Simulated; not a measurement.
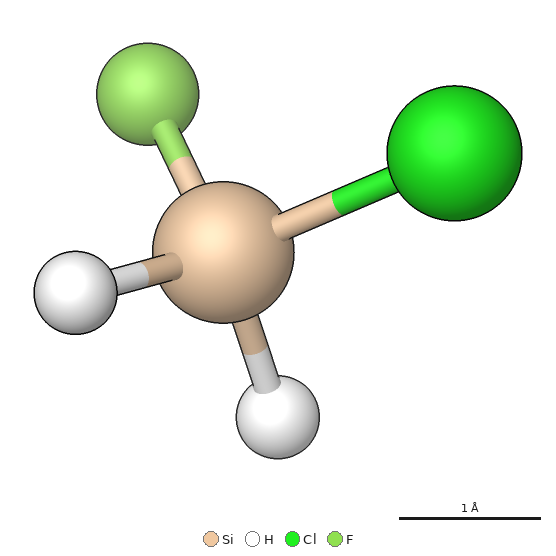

Question: What is the molecular formula?

Answer: ClFH₂Si, 5 atoms: 1 chlorine, 1 fluorine, 2 hydrogen and 1 silicon.

Question: What is the point group of this geometry?

Answer: Cs.

Question: How many sets of symmetry-equivalent atoms are there?

Answer: 4: 1 Si, 2 H, 1 Cl, 1 F.

More results for the same structure follow; atom numbers are the same in all pictures, views and colours differ. Computed geometry: PBE0-D4/def2-TZVP optimisation.

Geometry

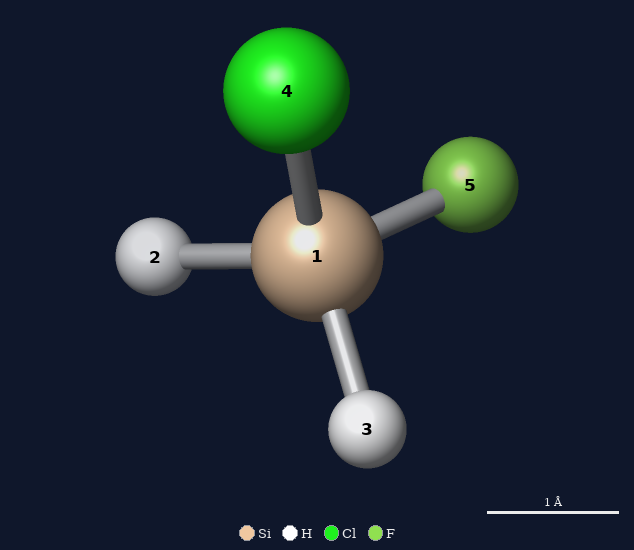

The atoms are numbered.

Estimate the angles H2–Si1–H3, H2–Si1–Cl4, H2–Si1–F5, Cl4–Si1–F5.

```json
{"angle": "H2–Si1–H3", "degrees": "113.6"}
{"angle": "H2–Si1–Cl4", "degrees": "108.8"}
{"angle": "H2–Si1–F5", "degrees": "108.3"}
{"angle": "Cl4–Si1–F5", "degrees": "108.8"}
```

Charges

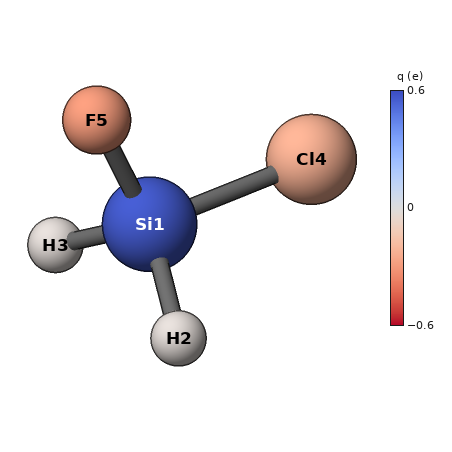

Atoms are coloured by their Mulliken charges. Method: RKS PBE0-D4/def2-TZVP.

Give the Mulliken charges atom by atom.

```
atom  value (e)
 Si1       0.55
  H2      −0.02
  H3      −0.02
 Cl4      −0.22
  F5      −0.29
```

Electronic properties

Properties computed with RKS PBE0-D4/def2-TZVPP.

What does the calculation give?

- HOMO energy (Kohn–Sham orbital): −9.27 eV
- LUMO energy (Kohn–Sham orbital): 0.05 eV
- HOMO–LUMO gap: 9.32 eV

Vibrations

Harmonic vibrations computed with RKS PBE0-D4/def2-TZVP at a stationary point of the same level.

Question: List the wavenumbers.

Answer: 9 modes: 248, 566, 640, 728, 884, 924, 966, 2273, 2287 cm⁻¹.

Mulliken values depend strongly on the basis set and can even reverse the polarity of a bond.

Wall times with 5 atoms in the input: PBE0-D4/def2-TZVPP, 0.9 s; PBE0-D4/def2-TZVP relaxation, 7 s; PBE0-D4/def2-TZVP vibrational analysis, 11 s. They ran on 4 threads of Arm Neoverse V1. Launch command: `dft run in.yaml --threads 4 --pin off --events-out ev --progress --plain --max-ram 9574MiB`. Each time covers all that its run computed. The hosts were shared with other jobs. The program was a development build.
